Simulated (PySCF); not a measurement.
**NMR shielding calculation of C2H2F2**

System: C2H2F2 (trans-1,2-difluoroethene).
Method: GIAO PBE0/pcSseg-1 NMR shielding, non-relativistic, IEF-PCM chloroform (PySCF 2.14.0).

The geometry comes from this level: PBE0-D3(BJ)/def2-SVP. It belongs to a series of runs on one base structure; here: solvent chloroform. Figures and captions count atoms from 1; the log counts them from 0 in places.

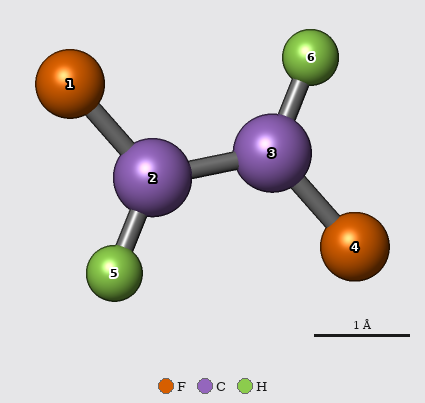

*The structure (ball-and-stick view, seen at a tilt; atoms are numbered from 1 in the order of the input).*

Bond lengths as drawn: C–C 1.33 Å, C–F 1.33 Å and C–H 1.09 Å.

**Input**
```
{"job": {"kind": "nmr", "xc": "PBE0", "basis": "pcSseg-1", "solvent": "chloroform", "pop": true}, "charge": 0, "multiplicity": 1}
F      1.359622    -1.038406    -0.456494
C      0.646646     0.044139    -0.168104
C     -0.639570    -0.053262     0.151587
F     -1.352402     1.028519     0.443552
H      1.194436     0.989035    -0.214547
H     -1.186778    -0.998398     0.200010
```

The first line tells a small driver script what to run in PySCF; the rest is the geometry in Å.

Command:
```bash
OMP_NUM_THREADS=1 python <driver script> task.json out
```

**The program's output**
```
coarse grid: 5584 points
cycle   1  E = -276.6746663379  dE =  4.992e-01  |g| = 4.926e-01  |ddm| = 2.085e+00
cycle   2  E = -276.6474623085  dE =  2.720e-02  |g| = 6.634e-01  |ddm| = 5.965e-01
cycle   3  E = -276.7102179598  dE = -6.276e-02  |g| = 5.003e-02  |ddm| = 3.800e-01
cycle   4  E = -276.7106402952  dE = -4.223e-04  |g| = 6.854e-03  |ddm| = 2.779e-02
cycle   5  E = -276.7106504870  dE = -1.019e-05  |g| = 2.671e-03  |ddm| = 6.724e-03
cycle   6  E = -276.7106520551  dE = -1.568e-06  |g| = 1.170e-04  |ddm| = 1.894e-03
final grid: 56368 points
cycle   7  E = -276.7469817638  dE = -2.058e-05  |g| = 5.146e-03  |ddm| = 1.246e-02
cycle   8  E = -276.7469781969  dE =  3.567e-06  |g| = 7.237e-03  |ddm| = 7.028e-03
cycle   9  E = -276.7469871257  dE = -8.929e-06  |g| = 6.069e-04  |ddm| = 3.820e-03
cycle  10  E = -276.7469871929  dE = -6.723e-08  |g| = 7.774e-05  |ddm| = 4.519e-04
cycle  11  E = -276.7469871939  dE = -9.364e-10  |g| = 7.677e-06  |ddm| = 4.275e-05
```

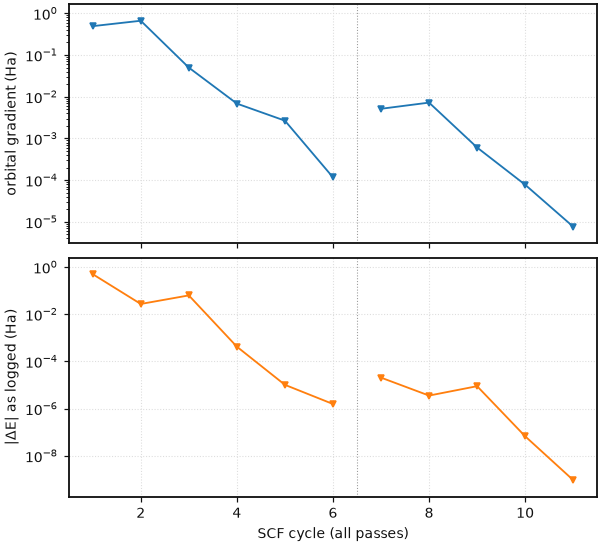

*Convergence of the self-consistent field: orbital gradient and size of the energy change against the SCF cycle. The dotted line marks the change from a coarse to the final integration grid.*

The first 6 cycles use a coarse grid, the final grid takes over at cycle 7, and the field converges after 11 cycles in all.

```
converged SCF energy = -276.7469871939

GIAO shielding tensors (ppm)
atom      isotropic    diamagn.    paramagn.     s11        s22        s33       span
  0 F      368.139     471.364    -103.225    291.664    364.031    448.721    157.057
  1 C       30.675     251.069    -220.394    -55.152     60.945     86.233    141.385
  2 C       30.643     251.036    -220.393    -55.179     60.906     86.203    141.382
  3 F      368.061     471.401    -103.340    291.605    363.868    448.710    157.105
  4 H       23.589      28.515      -4.927     22.209     22.228     26.329      4.121
  5 H       23.589      28.509      -4.919     22.208     22.226     26.334      4.127
```

**Key numbers**

- outcome: converged
- total energy: −276.746987 hartree
- HOMO: −7.39 eV
- LUMO: 0.51 eV
- dipole moment: 0.00 D
- isotropic shielding, F: 368.1 to 368.1 ppm
- isotropic shielding, C: 30.6 ppm
- isotropic shielding, H: 23.6 ppm
- hardware: 1 CPU thread, shared host
- wall time: 9.7 s
- peak memory: 0.38 GiB

Hardware used: one thread of Intel Xeon at 2.5 GHz. The machine was shared with other jobs.
